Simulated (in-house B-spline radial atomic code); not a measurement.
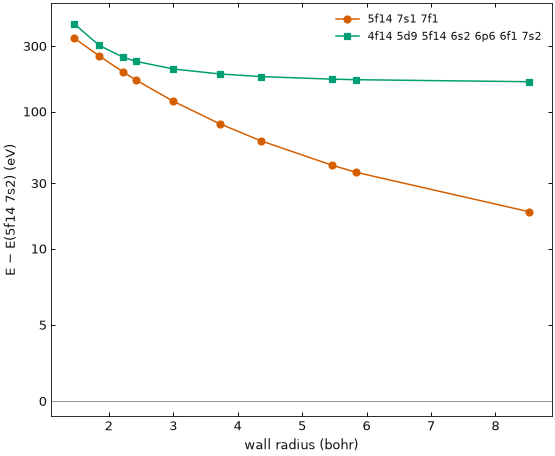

A free No atom; electrons: [Rn] 5f14 7s2. It is put inside a hard spherical wall of varying radius. The calculation used an in-house B-spline radial code at this level: scalar-relativistic (spin-free one-electron X2C) Hartree-Fock, spin-polarised, average of configuration, Fermi nucleus, hard spherical wall, basis-set limit. The plot shows the energy of other fillings against the starting one at the same radius, on a scale that is linear within ±10 eV and logarithmic beyond.

Which of the fillings is lower at each radius?

Answer. Against 5f14 7s2: 5f14 7s1 7f1 lies 18.6 eV above it at 8.52 bohr and never crosses it, ending at 344.4 eV at 1.46 bohr; 4f14 5d9 5f14 6s2 6p6 6f1 7s2 lies 165.1 eV above it at 8.52 bohr and never crosses it, ending at 438.5 eV at 1.46 bohr. At the tightest wall the lowest of the fillings run is 5f14 7s2; others weren't tried.

Time and hardware: 30 timed runs behind this took 0.37 to 0.65 s of wall time each (median 0.51 s), on one thread (processor not recorded).
